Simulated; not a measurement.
# 8 H2O + 1 H2CO in a periodic box: molecular dynamics, part 2 of 3

Purpose: to see how the packed molecules move, order and perhaps react. The start is relaxed first. Runs: 300 steps of 0.75 fs under a Langevin thermostat at 1500 K; 400 steps of 0.75 fs under a Langevin thermostat and barostat at 1500 K and 0 GPa. The molecules were packed at random to 1.067 g/cm³.

DFT PBE+D3(BJ), plane waves, PAW, scalar-relativistic, no spin polarisation.

### 6 The trajectory

One step in 16; energies are changes from step 0; msd is the mean square displacement from the start, the centre of mass held:

| time (fs) | T (K) | potential energy change (meV/atom) | msd H (Å²) | msd O (Å²) | msd C (Å²) |
| --- | --- | --- | --- | --- | --- |
| 0.0 | 1446 | 0.0 | 0.000 | 0.000 | 0.000 |
| 12.0 | 918 | 96.6 | 0.103 | 0.016 | 0.036 |
| 24.0 | 823 | 114.8 | 0.190 | 0.037 | 0.039 |
| 36.0 | 1330 | 91.6 | 0.209 | 0.068 | 0.059 |
| 48.0 | 1182 | 139.1 | 0.361 | 0.116 | 0.159 |
| 60.0 | 1480 | 145.3 | 0.492 | 0.174 | 0.161 |
| 72.0 | 1368 | 158.6 | 0.607 | 0.240 | 0.143 |
| 84.0 | 1290 | 178.0 | 0.667 | 0.330 | 0.072 |
| 96.0 | 1153 | 177.0 | 0.661 | 0.457 | 0.124 |
| 108.0 | 1138 | 169.9 | 0.655 | 0.580 | 0.041 |
| 120.0 | 1109 | 176.4 | 0.763 | 0.666 | 0.038 |
| 132.0 | 1316 | 172.0 | 0.806 | 0.760 | 0.101 |
| 144.0 | 1426 | 168.0 | 0.848 | 0.847 | 0.118 |
| 156.0 | 1516 | 195.6 | 0.940 | 0.953 | 0.084 |
| 168.0 | 1453 | 191.1 | 1.034 | 0.989 | 0.156 |
| 180.0 | 1399 | 161.2 | 1.186 | 0.999 | 0.224 |
| 192.0 | 969 | 227.1 | 1.170 | 1.071 | 0.268 |
| 204.0 | 1585 | 152.7 | 1.275 | 1.118 | 0.324 |
| 216.0 | 1407 | 155.8 | 1.397 | 1.162 | 0.283 |
| 225.0 | 1513 | 173.7 | 1.348 | 1.190 | 0.290 |

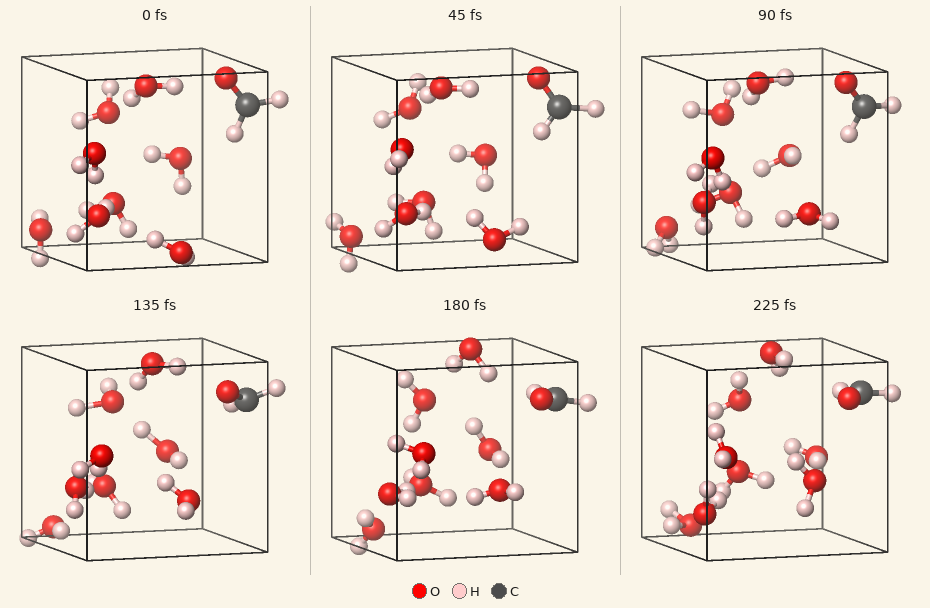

The system at six times, viewed slightly off an axis. Each atom of the cell is drawn once. Atoms are followed across the cell's faces. Sticks are the contacts of the first frame, kept unless stretched by 40 %.

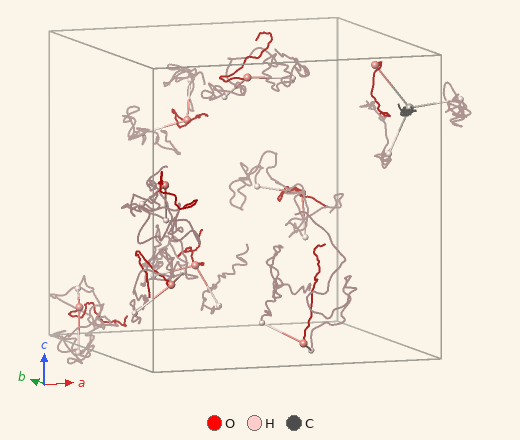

The track of every atom over the whole run, drawn from its starting place (pale balls).

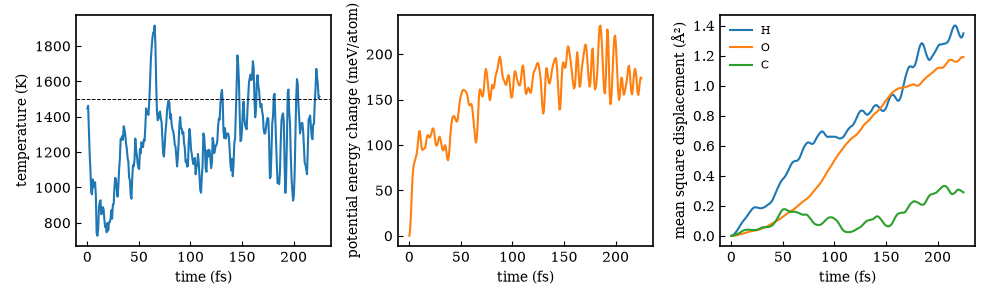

Traces against time; each panel has its own scale. The dashed line is the set temperature.

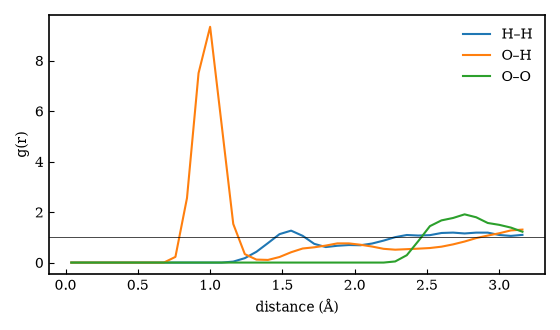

Pair distribution functions over the second half of the run, in bins of 0.08 Å, lightly smoothed, out to 3.2 Å.

First peaks of g(r) (not always the tallest), and, where a minimum follows, the mean number of second-named atoms round a first-named one up to the next minimum:

| pair | peak (Å) | height | minimum (Å) | neighbours |
| --- | --- | --- | --- | --- |
| H–H | 1.56 | 1.3 | 1.80 | 1.0 |
| O–H | 1.00 | 9.3 | 1.40 | 1.8 |
| O–O | 2.76 | 1.9 | - | - |

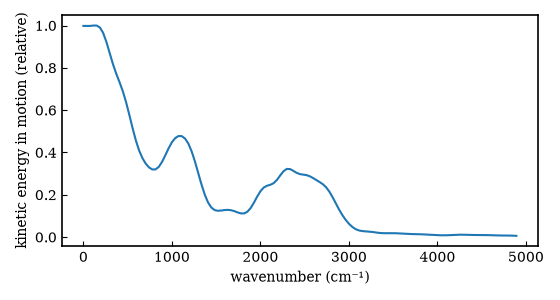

Power spectrum of the mass-weighted velocities; a run of 225 fs resolves no finer than about 300 cm⁻¹.

### 7 Snapshots as a file

Positions (Å) and forces (eV/Å):

```xyz
28
Lattice="6.470 0.000 0.000 0.000 6.470 0.000 0.000 0.000 6.470" Properties=species:S:1:pos:R:3:forces:R:3 pbc="T T T" time_fs=56.2 T=1349 dE=4.3150
O     4.835    5.234    2.886    6.615   -0.972   -1.696
H     4.964    4.430    2.325   -0.524    0.977    0.496
H     3.987    5.310    3.128   -5.452    0.423    1.266
O     6.782    0.540    4.029   -2.130   -2.362   -1.285
H     6.982    0.980    3.220    0.725    1.961   -1.712
H     6.279   -0.217    3.487    0.139    0.580    1.880
O     3.932    1.277    0.760   -0.809    0.858    3.608
H     4.685    1.154    1.410   -0.502   -0.252   -1.290
H     3.255    1.551    1.515    1.151   -0.777   -2.475
O     0.973    2.145    1.503    3.295    1.745    2.714
H     1.734    2.938    1.728   -1.776   -1.742   -0.364
H     0.502    2.773    0.987   -1.663    0.900   -1.589
O     2.656   -0.149    4.537   -1.926    2.919    0.300
H     1.762    0.523    4.372    1.983   -3.108   -0.684
H     2.689    0.319    5.399    1.317   -0.668    0.579
O     2.782    3.792    5.521    3.410   -0.088   -0.224
H     2.940    4.692    5.082   -0.444   -0.615    0.198
H     3.742    3.372    5.581   -2.180    0.910   -0.002
O     0.659    6.394    6.726    0.331   -2.082   -0.704
H     0.340    7.244    7.013    0.009    0.884   -0.224
H     0.553    6.265    5.753   -0.229    0.400    1.166
O     2.439    4.520    1.561   -0.008   -0.176   -0.832
H     1.851    5.302    1.556   -0.131   -0.131   -0.063
H     2.622    4.436    0.550   -0.140   -0.355    1.135
O    -0.384    2.986    5.803   -1.023   -0.107    0.900
C     0.202    2.741    4.789    2.855    2.033   -2.976
H    -0.255    2.764    3.745   -0.433   -0.155    0.864
H     1.446    2.918    4.639   -2.462   -0.997    1.012
28
Lattice="6.470 0.000 0.000 0.000 6.470 0.000 0.000 0.000 6.470" Properties=species:S:1:pos:R:3:forces:R:3 pbc="T T T" time_fs=112.5 T=1306 dE=4.4744
O     4.710    5.510    2.670    3.318   -0.296   -0.097
H     4.906    4.596    2.913   -0.728   -0.149    0.072
H     3.797    5.764    2.822   -0.870   -0.612    0.276
O     6.907    0.063    3.583   -0.091    1.232   -1.571
H     6.991    0.541    2.708    0.519    0.369    1.033
H     6.009   -0.244    3.329   -1.369   -0.953    0.486
O     3.947    1.059    1.512   -0.948    1.184    0.093
H     3.896    0.368    0.821   -0.395    0.364    0.576
H     3.024    1.293    1.818    1.111   -0.546   -0.986
O     0.468    2.422    2.103    0.064   -0.373   -4.207
H     1.113    3.096    2.236    1.449    1.584    1.073
H     0.609    2.480    1.051   -1.175   -0.928    2.815
O     2.706   -0.562    4.244    1.049    1.283    1.062
H     1.825   -0.174    4.022   -0.760   -0.858   -0.260
H     3.185    0.269    4.457    0.292   -0.672    0.266
O     3.275    3.668    5.831   -0.545   -0.135    0.241
H     3.033    4.381    5.171    0.886   -0.601    0.049
H     4.004    3.031    5.589   -0.429    1.052   -0.288
O     1.001    6.657    6.806   -1.254   -1.521   -3.069
H     0.844    7.002    5.817    0.220   -1.241    2.818
H     0.764    5.637    6.751    0.288    2.792   -0.327
O     2.490    5.009    1.764   -0.602   -1.550    0.301
H     1.892    5.694    1.459    0.188    0.331   -0.391
H     2.966    4.620    1.000   -0.196    0.029   -0.338
O    -0.795    2.371    5.251    2.569    1.302    0.970
C     0.199    3.036    4.824   -4.575   -2.648   -1.990
H    -0.167    3.436    3.821    1.598    0.996    0.996
H     1.231    2.809    5.116    0.382    0.568    0.398
28
Lattice="6.470 0.000 0.000 0.000 6.470 0.000 0.000 0.000 6.470" Properties=species:S:1:pos:R:3:forces:R:3 pbc="T T T" time_fs=168.8 T=1473 dE=5.5092
O     5.025    5.160    2.867    1.381   -0.413   -1.025
H     4.824    4.402    2.239    0.003    0.792    1.646
H     4.490    5.308    3.691   -1.082   -0.566   -0.628
O     7.283   -0.088    3.404   -5.177   -0.538    0.428
H     6.510    0.518    3.829    2.535   -1.016   -1.148
H     6.484   -0.935    3.187    1.827    2.166    0.002
O     4.174    1.542    1.789    3.030   -1.782   -0.807
H     4.120    0.570    1.632    0.365    0.663    0.216
H     3.310    1.761    1.975   -3.321    1.006    0.761
O     0.632    2.795    1.871    1.134    5.773   -0.560
H     1.423    3.264    1.361   -2.207   -0.278    1.877
H     0.820    1.955    1.659    0.479   -5.774   -0.965
O     3.040   -0.690    4.441   -2.354    0.927   -0.054
H     2.266   -0.284    3.835    1.542   -0.913    0.416
H     2.342   -0.660    5.168    1.423   -0.027    0.359
O     3.911    3.766    6.255   -0.206    0.329    4.116
H     3.141    4.128    5.885   -1.020    0.741   -2.117
H     4.577    3.425    5.720    1.157   -1.239   -2.082
O     1.383    6.412    6.572   -3.779    2.566   -2.881
H     0.651    7.093    5.914    2.767   -2.474    2.500
H     0.727    5.708    6.788    0.466    0.331    0.168
O     2.332    4.699    1.734   -1.956    0.574    1.494
H     2.317    5.674    1.798    0.167   -0.530   -0.322
H     3.060    4.368    1.261    2.286   -0.211   -1.312
O    -0.662    2.002    4.853    1.049    2.440   -0.196
C     0.183    2.946    4.716   -5.335   -0.816    0.601
H    -0.135    4.066    4.701    0.618   -1.540   -0.091
H     1.114    2.565    4.695    4.207   -0.192   -0.395
28
Lattice="6.470 0.000 0.000 0.000 6.470 0.000 0.000 0.000 6.470" Properties=species:S:1:pos:R:3:forces:R:3 pbc="T T T" time_fs=225.0 T=1513 dE=4.8625
O     5.527    4.679    2.553    4.808    1.100   -1.373
H     5.256    3.816    2.540   -1.041   -3.777   -0.139
H     4.854    5.188    2.861   -3.714    2.552    1.596
O     7.144    0.196    3.300    2.934    5.080    0.094
H     6.971    0.722    4.115   -0.365   -0.636   -0.416
H     6.740   -0.599    3.363   -2.535   -4.237    0.157
O     4.328    1.527    2.189   -0.768   -0.982   -3.734
H     3.656    1.522    2.862   -0.847   -0.290    0.744
H     3.836    1.110    1.327    1.496    1.233    3.017
O     0.767    2.576    1.086    1.753    0.165    3.064
H     1.491    3.257    1.433   -1.139   -0.982   -0.858
H     0.691    2.076    1.985   -0.433    0.550   -1.776
O     3.068   -0.984    4.503    2.028   -0.089    1.281
H     2.225   -0.853    4.148   -2.093    1.047   -1.786
H     2.835   -1.574    5.256   -0.248    0.468   -0.251
O     3.671    4.013    6.258    0.091   -3.077    1.248
H     4.173    4.591    5.650    0.696   -1.204   -0.013
H     3.759    2.979    6.154    0.486    3.045   -0.410
O     1.607    6.317    6.676   -4.624    1.181    2.028
H     1.178    7.255    7.119    1.653   -2.697   -1.537
H     0.718    5.727    6.780    2.665    1.745   -0.304
O     2.694    4.589    2.194   -0.635   -1.392    0.694
H     2.299    5.102    1.475    0.547    0.456   -0.841
H     3.487    4.085    1.925   -0.762    0.646   -0.749
O    -0.728    2.018    4.860    1.018    0.931    0.304
C     0.029    2.984    4.904    0.131   -0.763   -0.554
H    -0.318    4.009    4.858   -0.733    0.779    0.356
H     1.157    2.993    4.828   -0.370   -0.851    0.160
```

On run 1: Against a set 1500 K the second half averages 1338 K with a spread of 179 K (in equilibrium 28 atoms would scatter by about 231 K, over a far longer run). Over the second half H atoms stand 1.0 Å (root mean square) from where they began, and the farthest move is 2.9 Å.

### 8 Run 2

400 steps of 0.75 fs under a Langevin thermostat and barostat at 1500 K and 0 GPa, starting from the last frame of an earlier run, with new velocities. H is given a mass of 2.014 u.

The input, input.yaml:

```yaml
accuracy: low
crystal:
  lattice:
    - [6.470478, 0.0, 0.0]
    - [0.0, 6.470478, 0.0]
    - [0.0, 0.0, 6.470478]
  atoms:
    - { symbol: O, position: [0.85418742, 0.7231645, 0.39460792] }
    - { symbol: H, position: [0.81232558, 0.58970254, 0.39261128] }
    - { symbol: H, position: [0.75026006, 0.80175177, 0.44218667] }
    - { symbol: O, position: [1.10411363, 0.03024793, 0.51004796] }
    - { symbol: H, position: [1.07742839, 0.11156289, 0.63595889] }
    - { symbol: H, position: [1.04165592, -0.09254736, 0.51968066] }
    - { symbol: O, position: [0.66884231, 0.23604831, 0.33823731] }
    - { symbol: H, position: [0.56507407, 0.23517587, 0.44229782] }
    - { symbol: H, position: [0.59283418, 0.17161641, 0.20504834] }
    - { symbol: O, position: [0.11859853, 0.39807562, 0.1678562] }
    - { symbol: H, position: [0.23037264, 0.50335619, 0.22148382] }
    - { symbol: H, position: [0.10683602, 0.32080075, 0.30671924] }
    - { symbol: O, position: [0.47418442, -0.15206372, 0.69601028] }
    - { symbol: H, position: [0.34393846, -0.13180142, 0.64113466] }
    - { symbol: H, position: [0.43810492, -0.24321979, 0.81233751] }
    - { symbol: O, position: [0.56729063, 0.62022439, 0.96711896] }
    - { symbol: H, position: [0.64498001, 0.70950089, 0.87324565] }
    - { symbol: H, position: [0.5810094, 0.46048331, 0.95115285] }
    - { symbol: O, position: [0.24843688, 0.97623651, 1.03169871] }
    - { symbol: H, position: [0.18207635, 1.1213191, 1.10027787] }
    - { symbol: H, position: [0.11093451, 0.88515104, 1.04788019] }
    - { symbol: O, position: [0.41632973, 0.70928639, 0.33910943] }
    - { symbol: H, position: [0.35527737, 0.78844963, 0.22802773] }
    - { symbol: H, position: [0.5389765, 0.63125942, 0.29756491] }
    - { symbol: O, position: [-0.11252824, 0.31184013, 0.75107679] }
    - { symbol: C, position: [0.00456204, 0.46113354, 0.75798465] }
    - { symbol: H, position: [-0.04911076, 0.61955467, 0.75086212] }
    - { symbol: H, position: [0.17888491, 0.46257075, 0.74615466] }
basis:
  ecutwfc: 420.0
kpoints:
  mp_grid: { grid: [1, 1, 1] }
hamiltonian:
  xc: pbe
  dispersion: d3bj
scf:
  occupations: { method: fermi_dirac, width: 0.05 }
  lower_state_search: "off"
md:
  timestep: 0.75
  n_steps: 400
  ensemble: npt_langevin
  temperature: 1500.0
  initial_velocities: maxwell_boltzmann
  seed: 109880
  friction: 0.005
  pressure: 0.0
  fix_cell: [angles]
  masses: [{ species: H, mass: 2.014 }]
```

On the command line:

```
$ dft run input.yaml --threads 1 --pin off --max-ram 3072MiB --backend cpu --events-out ev --progress --plain --runs-dir out
```

The program printed, shortened:

```text
Warning: md: disabling space-group detection — thermal motion breaks the input geometry's symmetry, so no spatial operation reduces the k-mesh or symmetrises the density; time reversal is kept, so that k and −k are solved as one point where they differ and the mesh holds both, and exact [...]
Warning: RAYON_NUM_THREADS=1 ignored (pool sized by the plan → 1); use --threads N
[...]
Pseudopotentials: kind: paw
Pseudopotential: O, paw, valence charge 6, recommended cutoff 420 eV (normal), O.paw
Pseudopotential: H, paw, valence charge 1, recommended cutoff 420 eV (normal), H.paw
[...]
md step    16: t =    12.00 fs  T =  1441.4 K  F+E_penalty+E_count = -5642.76320118 eV  E_kin = 5.216904 eV  conserved = -5638.06194423 eV  P_inst = 4.3544 GPa  V = 272.2952 Å³  selection 1  (7 SCF iters, 3 dispersion substeps)
md step    17: t =    12.75 fs  T =  1423.0 K  F+E_penalty+E_count = -5642.63964469 eV  E_kin = 5.150202 eV  conserved = -5638.05589597 eV  P_inst = 3.8405 GPa  V = 272.4328 Å³  selection 1  (7 SCF iters, 3 dispersion substeps)
md step    18: t =    13.50 fs  T =  1370.5 K  F+E_penalty+E_count = -5642.45442392 eV  E_kin = 4.960194 eV  conserved = -5638.04305609 eV  P_inst = 3.1390 GPa  V = 272.5886 Å³  selection 1  (7 SCF iters, 3 dispersion substeps)
```

### 9 The log goes on: dynamics from the last frame of the run before

The log, continued, shortened:

```text
md step    19: t =    14.25 fs  T =  1362.3 K  F+E_penalty+E_count = -5642.36768065 eV  E_kin = 4.930576 eV  conserved = -5638.04624158 eV  P_inst = 2.3420 GPa  V = 272.7426 Å³  selection 1  (7 SCF iters, 3 dispersion substeps)
[...]
  conserved energy: peak-to-peak 5.143e-2 eV (1.837e-3 eV/atom) at the most on one of 18 selections of grids, which stood over 28.5 fs
  cell: V = 663.6797 Å³ at the end; means of 401 rows, the approach among them: V = 419.4067 Å³, P_inst = 0.9830 GPa
  mean static stress (GPa): xx -0.4685  yy -0.4346  zz 0.0508  yz 0.0528  xz 0.1273  xy -0.4083
  cell of the mean metric: 7.5806  7.6781  7.1226 Å, 90.000  90.000  90.000°
  the result is of one more SCF, on plane waves selected at the last cell: its energy does not rank with the rows'
```

Wall time 19 min (1 thread of Arm Neoverse V1, shared host); peak memory 0.57 GiB.

### 10 The trajectory

One step in 16; energies are changes from step 0; msd is the mean square displacement from the start, the centre of mass held:

| time (fs) | T (K) | potential energy change (meV/atom) | conserved energy change (meV/atom) | volume (Å³/atom) | pressure (GPa) | msd H (Å²) | msd O (Å²) | msd C (Å²) |
| --- | --- | --- | --- | --- | --- | --- | --- | --- |
| 0.0 | 1446 | 0.0 | 0.00 | 9.68 | 3.2 | 0.000 | 0.000 | 0.000 |
| 12.0 | 1441 | -7.1 | -0.35 | 9.72 | 4.4 | 0.176 | 0.020 | 0.050 |
| 24.0 | 1399 | 0.3 | -0.23 | 9.81 | 5.2 | 0.652 | 0.065 | 0.125 |
| 36.0 | 1404 | -3.1 | 0.03 | 9.97 | 5.4 | 1.094 | 0.161 | 0.317 |
| 48.0 | 1172 | 21.5 | -0.34 | 10.22 | 4.6 | 1.346 | 0.298 | 0.512 |
| 60.0 | 1475 | -18.3 | -0.67 | 10.55 | 2.6 | 1.417 | 0.391 | 0.560 |
| 72.0 | 1365 | -28.4 | 0.31 | 10.99 | -1.6 | 1.497 | 0.432 | 0.818 |
| 84.0 | 1210 | 10.5 | 0.38 | 11.52 | -1.7 | 1.624 | 0.498 | 1.209 |
| 96.0 | 1235 | -5.5 | 0.15 | 12.07 | -2.7 | 1.982 | 0.597 | 1.296 |
| 108.0 | 1327 | -18.3 | -0.17 | 12.58 | -1.4 | 2.202 | 0.721 | 1.515 |
| 120.0 | 1142 | 11.9 | 0.95 | 13.06 | 0.7 | 2.277 | 0.885 | 1.523 |
| 132.0 | 1257 | 3.1 | 0.01 | 13.56 | -0.8 | 2.608 | 1.012 | 1.342 |
| 144.0 | 1241 | 9.9 | -0.38 | 14.11 | -0.6 | 2.526 | 1.134 | 1.242 |
| 156.0 | 1399 | -5.3 | -0.47 | 14.62 | -0.8 | 2.297 | 1.211 | 1.135 |
| 168.0 | 1188 | 12.0 | -0.41 | 15.18 | -1.1 | 2.163 | 1.249 | 0.775 |
| 180.0 | 1463 | -1.7 | -0.35 | 15.82 | 1.6 | 2.004 | 1.329 | 0.746 |
| 192.0 | 1208 | 14.7 | 0.30 | 16.46 | 1.6 | 1.951 | 1.499 | 0.809 |
| 204.0 | 1098 | 29.7 | 0.52 | 16.99 | 2.3 | 2.274 | 1.694 | 0.691 |
| 216.0 | 1299 | 9.8 | -0.12 | 17.58 | 3.5 | 2.451 | 1.881 | 0.833 |
| 228.0 | 1236 | 16.0 | -0.09 | 18.27 | 2.5 | 2.715 | 1.990 | 1.047 |
| 240.0 | 1124 | 42.3 | 0.14 | 19.13 | 1.9 | 3.257 | 2.059 | 0.976 |
| 252.0 | 1243 | 29.9 | 0.04 | 20.03 | 0.7 | 3.343 | 2.190 | 1.101 |
| 264.0 | 1301 | 39.1 | -0.03 | 20.93 | 0.2 | 3.581 | 2.305 | 1.394 |
| 276.0 | 1667 | 10.2 | -0.77 | 21.83 | -0.2 | 4.040 | 2.355 | 1.155 |
| 288.0 | 1374 | 40.4 | -0.59 | 22.73 | -1.5 | 4.218 | 2.438 | 1.132 |
| 300.0 | 1086 | 60.0 | -0.61 | 23.70 | -0.4 | 4.102 | 2.521 | 1.298 |

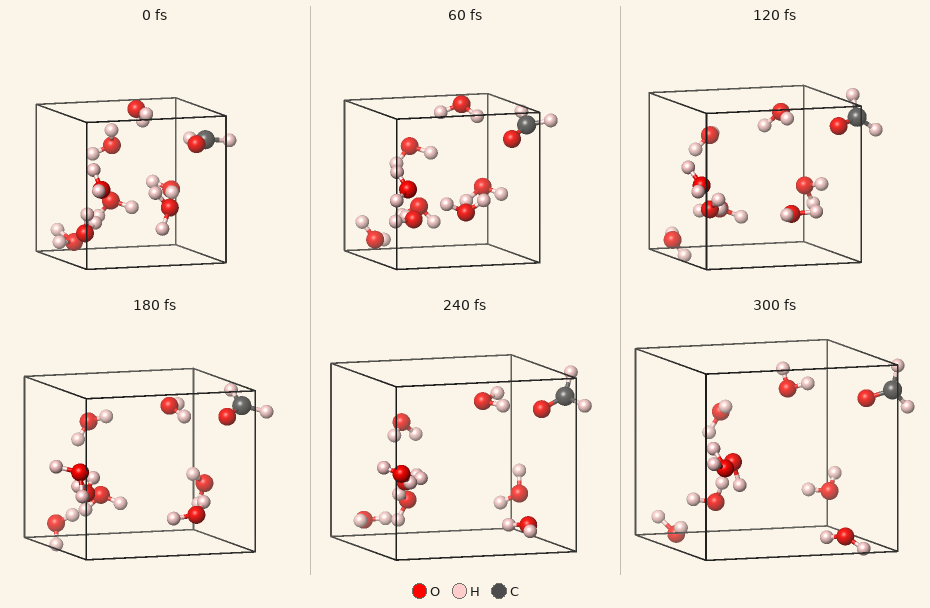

Six frames of the run, seen slightly off an axis. Each atom of the cell is drawn once. Atoms are followed across the cell's faces. Sticks are the contacts of the first frame, kept unless stretched by 40 %.

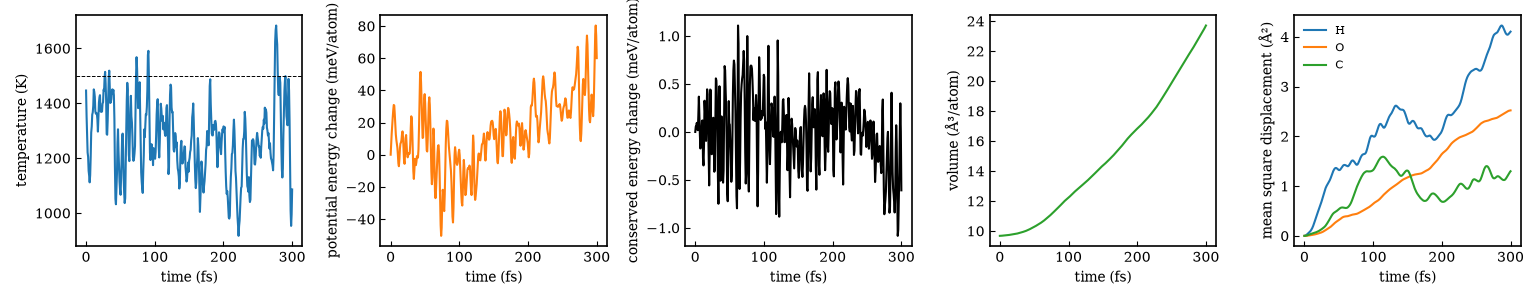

Traces against time; each panel has its own scale. The dashed line is the set temperature.

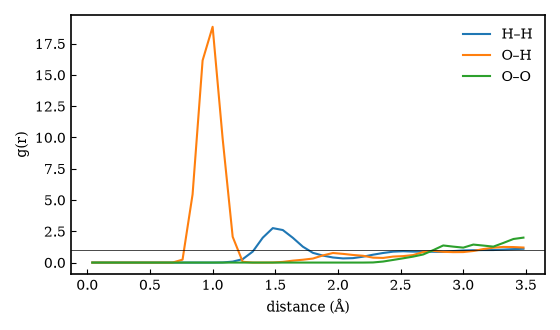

Pair distribution functions over the second half of the run, in bins of 0.08 Å, lightly smoothed, out to 3.6 Å.

First peaks of g(r) (not always the tallest), and, where a minimum follows, the mean number of second-named atoms round a first-named one up to the next minimum:

| pair | peak (Å) | height | minimum (Å) | neighbours |
| --- | --- | --- | --- | --- |
| H–H | 1.48 | 2.8 | 2.04 | 1.2 |
| O–H | 1.00 | 18.8 | 1.32 | 1.8 |
| O–O | 2.84 | 1.4 | - | - |

[end of part 2 of 3]
